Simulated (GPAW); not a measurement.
**Dielectric function and optical constants of TaAs**

Aim: the dielectric function of TaAs, and the optical constants that follow from it.

Calculated with GPAW 26.7.0; DFT, PBE, plane-wave PAW (GPAW data sets), scalar-relativistic, RPA, optical limit.

## Step 1: Starting point

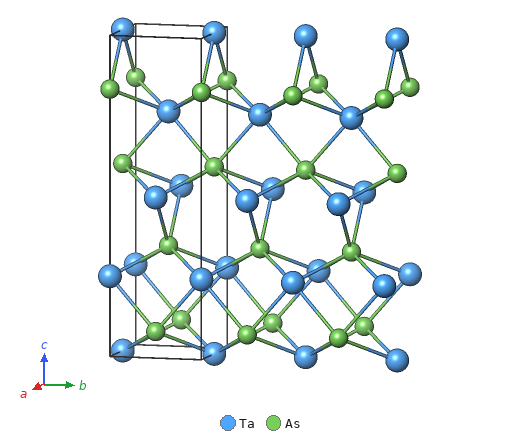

The starting structure, seen slightly off an axis (tantalum blue, arsenic green). 1×3×1 cells are drawn. This picture shows the conventional cell, with its axes. Some periodic images of atoms are drawn too.

Coordinates:

```
Ta As
1.0
    -1.72181    1.72181    5.86794
     1.72181   -1.72181    5.86794
     1.72181    1.72181   -5.86794
Ta As
2 2
Direct
  0.49997 0.49997 0.00000
  0.24997 0.74997 0.50000
  0.08263 0.08263 0.00000
  0.83263 0.33263 0.50000
```

## Step 2: Ground state

First the ground state: is it a metal or has it a gap?

This step: DFT, PBE, plane-wave PAW (GPAW data sets), scalar-relativistic, ground state (GPAW 26.7.0).

The input, gs.py:

```python
from ase import Atoms
from ase.dft.bandgap import bandgap
from gpaw import GPAW, PW, FermiDirac

atoms = Atoms(['Ta', 'Ta', 'As', 'As'],
              cell=[[-1.721813362200, 1.721813362200, 5.867941536100],
                    [1.721813362200, -1.721813362200, 5.867941536100],
                    [1.721813362200, 1.721813362200, -5.867941536100]],
              scaled_positions=[[0.499967300000, 0.499967300000, 0.000000000000],
                                [0.249967300000, 0.749967300000, 0.500000000000],
                                [0.082632120000, 0.082632120000, 0.000000000000],
                                [0.832632120000, 0.332632120000, 0.500000000000]],
              pbc=[True, True, True])
atoms.calc = GPAW(mode=PW(500), xc='PBE', kpts={'size': (9, 9, 9), 'gamma': True},
                  occupations=FermiDirac(0.05), maxiter=150, txt='gs.txt')
print('energy (eV)', atoms.get_potential_energy())
print('Fermi level (eV)', atoms.calc.get_fermi_level())
print('valence electrons', atoms.calc.get_number_of_electrons())
print('gap (eV)', bandgap(atoms.calc, output=None)[0])
print('direct gap (eV)', bandgap(atoms.calc, direct=True, output=None)[0])
atoms.calc.write('gs.gpw')
```

The run is started by

```
> OMP_NUM_THREADS=1 python gs.py
```

Numbers of over 12 decimals in the logs are rounded to 6 here.

Output:

```text
__  _  _
 | _ |_)|_||  |
 |__||  | ||/\| - 26.7.0

Versions:
  Python: 3.12.14
  ASE:    3.29.0
  Numpy:  2.5.5
  Scipy:  1.18.1
  Libxc:  7.0.0

Input parameters:
  mode=PW(ecut=500.0),
  kpts=MonkhorstPack(size=(9, 9, 9), gamma=True),
  maxiter=150,
  occupations=Occupations(name='fermi-dirac', width=0.05, fixmagmom=False),
  xc=XC(name='PBE')

Diagonalizing LCAO Hamiltonian
Converting LCAO to pw mode

       Ta
        As

            Ta

       As

Atoms  # Å, Bohr magnetons
|   | symbol |         x |         y |        z |    initial magnetic moments |
| 0 |     Ta |  0.000000 | -0.000000 | 5.867558 | ( 0.0000,  0.0000,  0.0000) |
| 1 |     Ta |  1.721813 |  0.000000 | 2.933587 | ( 0.0000,  0.0000,  0.0000) |
| 2 |     As |  0.000000 | -0.000000 | 0.969761 | ( 0.0000,  0.0000,  0.0000) |
| 3 |     As | -0.000000 |  1.721813 | 3.903732 | ( 0.0000,  0.0000,  0.0000) |

Unit cell  # Å
| periodic |         x |         y |         z |  lengths |     angles |
|      yes | -1.721813 |  1.721813 |  5.867942 | 6.353111 | 148.550184 |
|      yes |  1.721813 | -1.721813 |  5.867942 | 6.353111 | 148.550184 |
|      yes |  1.721813 |  1.721813 | -5.867942 | 6.353111 |  45.073836 |

Number of symmetries: 4
Symmetry operations  # r_c * U_cc + t_c -> r_c
|   | kind |            matrix            |
| 0 |  σ   |  1, 1, 1,  0, 0,-1,  0,-1, 0 |
| 1 |  E   |  1, 0, 0,  0, 1, 0,  0, 0, 1 |
| 2 |  C2  |  0, 1, 0,  1, 0, 0, -1,-1,-1 |
| 3 |  σ   |  0, 0,-1,  1, 1, 1, -1, 0, 0 |

BZ-sampling:
  Number of BZ points: 729
  Number of IBZ points: 125

  Monkhorst-Pack size: [9, 9, 9]
  Monkhorst-Pack shift: [0, 0, 0]

K-points  # in reciprocal-cell coordinates
|     |                                coordinates |     weight |
|   0 | (  0.00000000,   0.00000000,   0.00000000) | 0.00137174 |
|   1 | (  0.11111111,  -0.11111111,  -0.11111111) | 0.00274348 |
|   2 | (  0.11111111,  -0.11111111,   0.00000000) | 0.00548697 |
|   3 | (  0.11111111,  -0.11111111,   0.11111111) | 0.00274348 |
|   4 | (  0.11111111,   0.00000000,  -0.11111111) | 0.00548697 |
|   5 | (  0.11111111,   0.00000000,   0.00000000) | 0.00548697 |
|   6 | (  0.11111111,   0.11111111,  -0.11111111) | 0.00274348 |
|   7 | (  0.22222222,  -0.22222222,  -0.22222222) | 0.00274348 |
|   8 | (  0.22222222,  -0.22222222,  -0.11111111) | 0.00548697 |
|   9 | (  0.22222222,  -0.22222222,   0.00000000) | 0.00548697 |
| ... |                                            |            |
| 124 | (  0.44444444,   0.44444444,   0.44444444) | 0.01097394 |

Plane wave coefficients: 1787
Cutoff: 500.0 eV

Spin-components: 1 (collinear spins)
Bands:           26
Projectors:      22
Spin-degeneracy: 2
Datatype:        complex128

Parallelization:
  kpt:    1
  domain: 1
  band:   1

Density:
  Valence electrons: 36.0
  Components: 1
  Grid points: [35 35 35]
  Charge: 0.0  # |e|

Potential:
  Grid points: [35 35 35]

species:
  Ta:
    name:    Tantalum
    id:
    Z:       73.0
    valence: 13
    core:    60
    charge:  0.0  # [|e|]
    compensation charges:
      type: gauss
      rc: 0.42  # [Å]
      lmax: 2
    cutoffs:
      filter: 2.36  # [Å]
      core: 3.45  # [Å]
    projectors
    | kind |    occ | energy [eV] | rcut [Å] |
    |   5s |  2.000 |     -72.790 |    1.365 |
    |   6s |  2.000 |      -5.429 |    1.365 |
    |   5p |  6.000 |     -39.427 |    1.349 |
    |   6p |  0.000 |      -1.396 |    1.349 |
    |   5d |  3.000 |      -3.603 |    1.307 |
    |    d |        |      23.609 |    1.307 |

    Using partial waves for Ta as LCAO basis

  As:
    name:    Arsenic
    id:
    Z:       33.0
    valence: 5
    core:    28
    charge:  0.0  # [|e|]
    compensation charges:
      type: gauss
      rc: 0.33  # [Å]
      lmax: 2
    cutoffs:
      filter: 1.87  # [Å]
      core: 2.96  # [Å]
    projectors
    | kind |    occ | energy [eV] | rcut [Å] |
    |   4s |  2.000 |     -14.487 |    1.058 |
    |   4p |  3.000 |      -5.196 |    1.058 |
    |    s |        |      12.725 |    1.058 |
    |    p |        |      22.016 |    1.058 |
    |    d |        |       0.000 |    1.058 |

    Using partial waves for As as LCAO basis

Reference energy: -971350.830002  # eV

eigensolver:
  PPCG
  Converge bands: occupied
  niter=2

density mixing:
  MSR1-Mixer
  Pratt-step length: 0.05
  Maximum mixing coefficient: 0.75
  Old densities: 10
  SVD Regularization: 0.005
  Good broyden scale: 1.0
  Trust region scale: 1.0
  Backstep threshold: 4.0
  History deletion threshold: 6.0
  Fourier metric: weight=20.0, sigma=0.015

occupation numbers:
  Fermi-Dirac:
    width: 0.0500  # eV

poisson solver:
  ecut: 4000.0  # eV

xc functional:
  name: PBE with 2 nearest neighbor stencil

convergence criteria:
- Maximum [total energy] change in last 3 cyles: 0.0005 eV / valence electron
- Maximum integral of absolute [dens]ity change: 0.0001 electrons / valence electron
- Maximum integral of absolute [eigenst]ate change: 4e-08 eV^2 / valence electron
maximum number of iterations: 150

SCF iterations
|iter     |      energy | eigst |  dens |
|iter:   1||  -31.515446 | +0.04 |       |
|iter:   2||  -31.443360 | -2.35 | -1.23 |
|iter:   3||  -31.218247 | -1.20 | -1.26 |
|iter:   4||  -31.226620 | -2.78 | -1.84 |
|iter:   5||  -31.231180c| -3.57 | -2.15 |
|iter:   6||  -31.231214c| -4.80 | -3.06 |
|iter:   7||  -31.231197c| -5.49 | -3.45 |
|iter:   8||  -31.231193c| -6.41 | -3.70 |
|iter:   9||  -31.231193c| -7.13 | -4.40c|
|iter:  10||  -31.231193c| -7.61c| -4.74c|

Converged in 10 steps
SCF loop duration: 266.238 s (26.624 s/step)
Energy contributions relative to reference atoms: (reference = -971350.830002)

Energy contributions:
  Kinetic:          42.554576
  Coulomb:         -40.227310
  Zero:             -0.532300
  External:          0.000000
  Xc:              -33.023129
  Entropy:          -0.006059
  Spinorbit:         0.000000
  ----------------------------
  Free energy:     -31.234222
  Extrapolated:    -31.231193

dipole moment: (-11.357287, -12.340182, 20.119740)  # |e|*Ang

Fermi level: 11.197
Eigenvalues  # (at kpt = [0.000, 0.000, 0.000])
| band index |      eig [eV] | occ [0-2] |
|          0 |       -57.008 |     2.000 |
|        ... |               |           |
|         10 |         4.226 |     2.000 |
|         11 |         8.075 |     2.000 |
|         12 |         8.731 |     2.000 |
|         13 |         8.731 |     2.000 |
|         14 |         8.850 |     2.000 |
|         15 |         9.254 |     2.000 |
|         16 |         9.568 |     2.000 |
|         17 |         9.568 |     2.000 |
|         18 |        12.121 |     0.000 |
|         19 |        12.792 |     0.000 |
|         20 |        13.523 |     0.000 |
|         21 |        14.290 |     0.000 |
|         22 |        14.290 |     0.000 |
|         23 |        14.566 |     0.000 |
|         24 |        15.281 |     0.000 |
|         25 |        15.489 |     0.000 |

No gap
No difference between direct/indirect transitions

--- standard output ---
energy (eV) -31.231193
Fermi level (eV) 11.196808
valence electrons 36.0
gap (eV) 0.0
direct gap (eV) 0.0
```

Run time: 4.7 min. Hardware: 1 thread of Intel Xeon at 2.70GHz, shared host; peak memory 0.34 GiB.

Numbers from this step:

| Item | Value |
| --- | --- |
| energy | -31.23 eV |
| Fermi energy | 11.20 eV |
| electrons | 36 |

There are states at the Fermi level within the smearing, so the occupations stay smeared and the carriers get a Drude term.

## Step 3: Ground state

The cell differs from the one that the last finished run ended in (a 6.353 → 6.223 Å, b 6.353 → 6.223 Å, c 6.353 → 6.223 Å).

gs.py, as its differences from that of step 2:

```diff
@@ -5,5 +5,5 @@
 atoms = Atoms(['Ta', 'Ta', 'As', 'As'],
-              cell=[[-1.721813362200, 1.721813362200, 5.867941536100],
-                    [1.721813362200, -1.721813362200, 5.867941536100],
-                    [1.721813362200, 1.721813362200, -5.867941536100]],
+              cell=[[-1.686664451400, 1.686664451400, 5.748154015500],
+                    [1.686664451400, -1.686664451400, 5.748154015500],
+                    [1.686664451400, 1.686664451400, -5.748154015500]],
               scaled_positions=[[0.499967300000, 0.499967300000, 0.000000000000],
```

The run is started by

```
> OMP_NUM_THREADS=1 python gs.py
```

Output:

```text
__  _  _
 | _ |_)|_||  |
 |__||  | ||/\| - 26.7.0

Versions:
  Python: 3.12.14
  ASE:    3.29.0
  Numpy:  2.5.5
  Scipy:  1.18.1
  Libxc:  7.0.0

Input parameters:
  mode=PW(ecut=500.0),
  kpts=MonkhorstPack(size=(9, 9, 9), gamma=True),
  maxiter=150,
  occupations=Occupations(name='fermi-dirac', width=0.05, fixmagmom=False),
  xc=XC(name='PBE')

Diagonalizing LCAO Hamiltonian
Converting LCAO to pw mode

       Ta

        As

           Ta

       As

Atoms  # Å, Bohr magnetons
|   | symbol |         x |        y |        z |    initial magnetic moments |
| 0 |     Ta | -0.000000 | 0.000000 | 5.747778 | ( 0.0000,  0.0000,  0.0000) |
| 1 |     Ta |  1.686664 | 0.000000 | 2.873701 | ( 0.0000,  0.0000,  0.0000) |
| 2 |     As | -0.000000 | 0.000000 | 0.949964 | ( 0.0000,  0.0000,  0.0000) |
| 3 |     As |  0.000000 | 1.686664 | 3.824041 | ( 0.0000,  0.0000,  0.0000) |

Unit cell  # Å
| periodic |         x |         y |         z |  lengths |     angles |
|      yes | -1.686664 |  1.686664 |  5.748154 | 6.223419 | 148.550184 |
|      yes |  1.686664 | -1.686664 |  5.748154 | 6.223419 | 148.550184 |
|      yes |  1.686664 |  1.686664 | -5.748154 | 6.223419 |  45.073836 |

Number of symmetries: 4
Symmetry operations  # r_c * U_cc + t_c -> r_c
|   | kind |            matrix            |
| 0 |  σ   |  1, 1, 1,  0, 0,-1,  0,-1, 0 |
| 1 |  E   |  1, 0, 0,  0, 1, 0,  0, 0, 1 |
| 2 |  C2  |  0, 1, 0,  1, 0, 0, -1,-1,-1 |
| 3 |  σ   |  0, 0,-1,  1, 1, 1, -1, 0, 0 |

BZ-sampling:
  Number of BZ points: 729
  Number of IBZ points: 125

  Monkhorst-Pack size: [9, 9, 9]
  Monkhorst-Pack shift: [0, 0, 0]

K-points  # in reciprocal-cell coordinates
|     |                                coordinates |     weight |
|   0 | (  0.00000000,   0.00000000,   0.00000000) | 0.00137174 |
|   1 | (  0.11111111,  -0.11111111,  -0.11111111) | 0.00274348 |
|   2 | (  0.11111111,  -0.11111111,   0.00000000) | 0.00548697 |
|   3 | (  0.11111111,  -0.11111111,   0.11111111) | 0.00274348 |
|   4 | (  0.11111111,   0.00000000,  -0.11111111) | 0.00548697 |
|   5 | (  0.11111111,   0.00000000,   0.00000000) | 0.00548697 |
|   6 | (  0.11111111,   0.11111111,  -0.11111111) | 0.00274348 |
|   7 | (  0.22222222,  -0.22222222,  -0.22222222) | 0.00274348 |
|   8 | (  0.22222222,  -0.22222222,  -0.11111111) | 0.00548697 |
|   9 | (  0.22222222,  -0.22222222,   0.00000000) | 0.00548697 |
| ... |                                            |            |
| 124 | (  0.44444444,   0.44444444,   0.44444444) | 0.01097394 |

Plane wave coefficients: 1679
Cutoff: 500.0 eV

Spin-components: 1 (collinear spins)
Bands:           26
Projectors:      22
Spin-degeneracy: 2
Datatype:        complex128

Parallelization:
  kpt:    1
  domain: 1
  band:   1

Density:
  Valence electrons: 36.0
  Components: 1
  Grid points: [35 35 35]
  Charge: 0.0  # |e|

Potential:
  Grid points: [35 35 35]

species:
  Ta:
    name:    Tantalum
    id:
    Z:       73.0
    valence: 13
    core:    60
    charge:  0.0  # [|e|]
    compensation charges:
      type: gauss
      rc: 0.42  # [Å]
      lmax: 2
    cutoffs:
      filter: 2.36  # [Å]
      core: 3.45  # [Å]
    projectors
    | kind |    occ | energy [eV] | rcut [Å] |
    |   5s |  2.000 |     -72.790 |    1.365 |
    |   6s |  2.000 |      -5.429 |    1.365 |
    |   5p |  6.000 |     -39.427 |    1.349 |
    |   6p |  0.000 |      -1.396 |    1.349 |
    |   5d |  3.000 |      -3.603 |    1.307 |
    |    d |        |      23.609 |    1.307 |

    Using partial waves for Ta as LCAO basis

  As:
    name:    Arsenic
    id:
    Z:       33.0
    valence: 5
    core:    28
    charge:  0.0  # [|e|]
    compensation charges:
      type: gauss
      rc: 0.33  # [Å]
      lmax: 2
    cutoffs:
      filter: 1.87  # [Å]
      core: 2.96  # [Å]
    projectors
    | kind |    occ | energy [eV] | rcut [Å] |
    |   4s |  2.000 |     -14.487 |    1.058 |
    |   4p |  3.000 |      -5.196 |    1.058 |
    |    s |        |      12.725 |    1.058 |
    |    p |        |      22.016 |    1.058 |
    |    d |        |       0.000 |    1.058 |

    Using partial waves for As as LCAO basis

Reference energy: -971350.830002  # eV

eigensolver:
  PPCG
  Converge bands: occupied
  niter=2

density mixing:
  MSR1-Mixer
  Pratt-step length: 0.05
  Maximum mixing coefficient: 0.75
  Old densities: 10
  SVD Regularization: 0.005
  Good broyden scale: 1.0
  Trust region scale: 1.0
  Backstep threshold: 4.0
  History deletion threshold: 6.0
  Fourier metric: weight=20.0, sigma=0.015

occupation numbers:
  Fermi-Dirac:
    width: 0.0500  # eV

poisson solver:
  ecut: 4000.0  # eV

xc functional:
  name: PBE with 2 nearest neighbor stencil

convergence criteria:
- Maximum [total energy] change in last 3 cyles: 0.0005 eV / valence electron
- Maximum integral of absolute [dens]ity change: 0.0001 electrons / valence electron
- Maximum integral of absolute [eigenst]ate change: 4e-08 eV^2 / valence electron
maximum number of iterations: 150

SCF iterations
|iter     |      energy | eigst |  dens |
|iter:   1||  -31.208779 | +0.09 |       |
|iter:   2||  -31.154330 | -2.38 | -1.25 |
|iter:   3||  -30.981403 | -1.31 | -1.29 |
|iter:   4||  -30.990128 | -2.86 | -1.87 |
|iter:   5||  -30.994327c| -3.67 | -2.20 |
|iter:   6||  -30.994385c| -4.87 | -3.08 |
|iter:   7||  -30.994361c| -5.51 | -3.43 |
|iter:   8||  -30.994359c| -6.52 | -3.75 |
|iter:   9||  -30.994359c| -7.55c| -4.55c|

Converged in 9 steps
SCF loop duration: 240.277 s (26.697 s/step)
Energy contributions relative to reference atoms: (reference = -971350.830002)

Energy contributions:
  Kinetic:          69.952765
  Coulomb:         -63.178713
  Zero:             -0.541692
  External:          0.000000
  Xc:              -37.223813
  Entropy:          -0.005811
  Spinorbit:         0.000000
  ----------------------------
  Free energy:     -30.997265
  Extrapolated:    -30.994359

dipole moment: (-11.113150, -12.089637, 19.537543)  # |e|*Ang

Fermi level: 12.082
Eigenvalues  # (at kpt = [0.000, 0.000, 0.000])
| band index |      eig [eV] | occ [0-2] |
|          0 |       -55.933 |     2.000 |
|        ... |               |           |
|         10 |         4.789 |     2.000 |
|         11 |         8.740 |     2.000 |
|         12 |         9.522 |     2.000 |
|         13 |         9.523 |     2.000 |
|         14 |         9.531 |     2.000 |
|         15 |         9.970 |     2.000 |
|         16 |        10.405 |     2.000 |
|         17 |        10.405 |     2.000 |
|         18 |        13.089 |     0.000 |
|         19 |        13.827 |     0.000 |
|         20 |        14.589 |     0.000 |
|         21 |        15.450 |     0.000 |
|         22 |        15.450 |     0.000 |
|         23 |        15.723 |     0.000 |
|         24 |        16.482 |     0.000 |
|         25 |        16.482 |     0.000 |

No gap
No difference between direct/indirect transitions

--- standard output ---
energy (eV) -30.994359
Fermi level (eV) 12.082312
valence electrons 36.0
gap (eV) 0.0
direct gap (eV) 0.0
```

It took 4.3 min on 1 thread; peak memory 0.34 GiB.

This step gave:

| Item | Value |
| --- | --- |
| energy | -30.99 eV |
| Fermi energy | 12.08 eV |

There are states at the Fermi level within the smearing, so the occupations stay smeared and the carriers get a Drude term.

## Step 4: Bands for the response

At the fixed density, many empty bands are solved on the mesh of the response, since the spectrum sums over them.

This step: DFT, PBE, plane-wave PAW (GPAW data sets), scalar-relativistic, bands at fixed density (GPAW 26.7.0).

The input, nscf.py:

```python
from ase.dft.bandgap import bandgap
from gpaw import GPAW, FermiDirac

calc = GPAW('gs.gpw').fixed_density(kpts={'size': (12, 12, 12), 'gamma': True}, nbands=55, convergence={'bands': 49},
                                    occupations=FermiDirac(0.05), txt='nscf.txt')
print('gap (eV)', bandgap(calc, output=None)[0])
print('direct gap (eV)', bandgap(calc, direct=True, output=None)[0])
print('top band over the Fermi level (eV)', min(calc.get_eigenvalues(kpt=k)[48] for k in range(len(calc.get_ibz_k_points()))) - calc.get_fermi_level())
calc.write('full.gpw', mode='all')
```

The run is started by

```
> OMP_NUM_THREADS=1 python nscf.py
```

Output:

```text
Diagonalizing LCAO Hamiltonian
Converting LCAO to pw mode
convergence criteria:
- Maximum integral of absolute [eigenst]ate change: 4e-08 eV^2 / valence electron
maximum number of iterations: 150

SCF iterations
|iter     |      energy | eigst |  dens |
|iter:   1||             | +3.11 |       |
|iter:   2||             | +1.92 |       |
|iter:   3||             | +0.82 |       |
|iter:   4||             | -0.35 |       |
|iter:   5||             | -1.28 |       |
|iter:   6||             | -2.29 |       |
|iter:   7||             | -3.13 |       |
|iter:   8||             | -4.14 |       |
|iter:   9||             | -4.97 |       |
|iter:  10||             | -5.98 |       |
|iter:  11||             | -6.80 |       |
|iter:  12||             | -7.44c|       |
SCF steps: 12
  __  _  _
 | _ |_)|_||  |
 |__||  | ||/\| - 26.7.0

Versions:
  Python: 3.12.14
  ASE:    3.29.0
  Numpy:  2.5.5
  Scipy:  1.18.1
  Libxc:  7.0.0

Input parameters:
  mode=PW(ecut=500.0),
  convergence={'bands': 49},
  gpts=array([35, 35, 35]),
  kpts=MonkhorstPack(size=(12, 12, 12), gamma=True),
  maxiter=150,
  nbands=55,
  occupations=Occupations(name='fermi-dirac', width=0.05, fixmagmom=False),
  parallel={},
  xc=XC(name='PBE')

--- standard output ---
gap (eV) 0.0
direct gap (eV) 0.0
top band over the Fermi level (eV) 24.442776
```

Elapsed: 20 min, on 1 thread; peak memory 0.77 GiB.

[end of part 1 of 2]

[Machine, clock and banner lines and Python warnings are left out of the logs.]

[Logs are printed without paths, hosts, clocks, repeated set-up lines and the standing remarks that a program may print on its own settings, such as how far it seeks lower states.]

[Hosts, paths, dates, database ids (printed as entryN), source tags and the programs' standing remarks are cut or masked in the printed files.]
